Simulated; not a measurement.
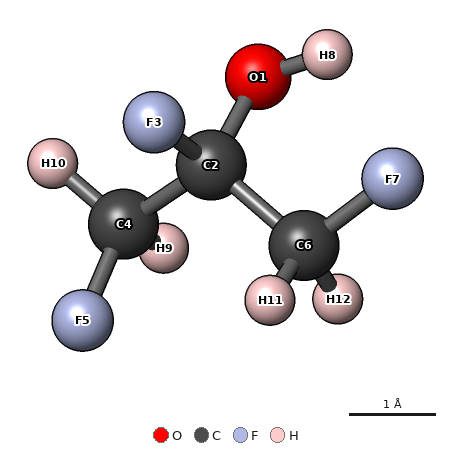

Starting structure of C₃H₅F₃O. A ball-and-stick model, seen at a tilt.

The start comes from PBE-D4/def2-SVP.

Computed with RKS PBE0-D4/def2-TZVP.

The input:
```yaml
crystal:
  periodic: [false, false, false]
  atoms:
    - {symbol: O, position_ang: [-0.166713, -1.591385, 0.288978]}
    - {symbol: C, position_ang: [-0.230187, -0.311947, -0.217147]}
    - {symbol: F, position_ang: [-0.810061, -0.327808, -1.497434]}
    - {symbol: C, position_ang: [-1.136604, 0.509420, 0.693721]}
    - {symbol: F, position_ang: [-1.119461, 1.836146, 0.304071]}
    - {symbol: C, position_ang: [1.173209, 0.283867, -0.377296]}
    - {symbol: F, position_ang: [1.989534, -0.699633, -0.932581]}
    - {symbol: H, position_ang: [0.596187, -2.016408, -0.157280]}
    - {symbol: H, position_ang: [-0.784519, 0.423263, 1.744503]}
    - {symbol: H, position_ang: [-2.167785, 0.103389, 0.616528]}
    - {symbol: H, position_ang: [1.144624, 1.167764, -1.044751]}
    - {symbol: H, position_ang: [1.588777, 0.568233, 0.612787]}
basis:
  gaussian: {orbitals: def2-TZVP}
hamiltonian: {xc: pbe0, dispersion: d4}
relax: {f_tol: 0.005, max_steps: 150}
```

Run as
```bash
dft run in.yaml --threads 4 --pin off --events-out ev --progress --plain --max-ram 11315MiB
```

> Where does the relaxation end?

H8 moves most after the best rigid fit: 0.070 Å. Largest moves by element: H 0.070 Å, F 0.063 Å, C 0.019 Å, O 0.016 Å. Among the contacts that change: C2–F3 1.406 → 1.387 Å, C4–H10 1.111 → 1.092 Å, O1–H8 0.981 → 0.965 Å, C2–C6 1.533 → 1.519 Å. Bond angles that change, for instance: C2–O1–H8 105.7° → 107.9°. Over 7 geometry steps the energy falls by 1.27 kcal/mol. The largest force component goes from 0.59 to 0.0031 eV/Å. The run took 33 s on 4 threads of Arm Neoverse V2 (shared host).

History of the run:

```csv
step,"E − E(0), kcal/mol","largest force component, eV/Å"
0,0.00,0.5878
1,-1.07,0.2532
2,-1.24,0.0654
3,-1.25,0.0260
4,-1.26,0.0481
5,-1.26,0.0220
6,-1.26,0.0065
7,-1.27,0.0031
```

The structure at the end:

```xyz
12

O    -0.1739   -1.5800    0.2974
C    -0.2190   -0.3121   -0.2189
F    -0.7873   -0.3447   -1.4832
C    -1.1221    0.5011    0.6842
F    -1.1265    1.8160    0.2812
C     1.1658    0.2949   -0.3686
F     1.9877   -0.6444   -0.9622
H     0.5402   -2.0556   -0.1444
H    -0.7621    0.4476    1.7141
H    -2.1363    0.1011    0.6206
H     1.1307    1.1830   -0.9990
H     1.5799    0.5381    0.6129
```

After the run, drawn alike:

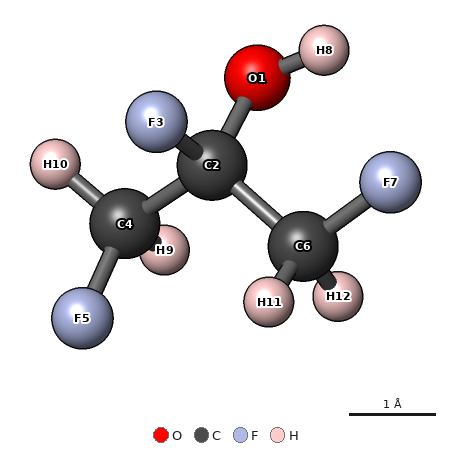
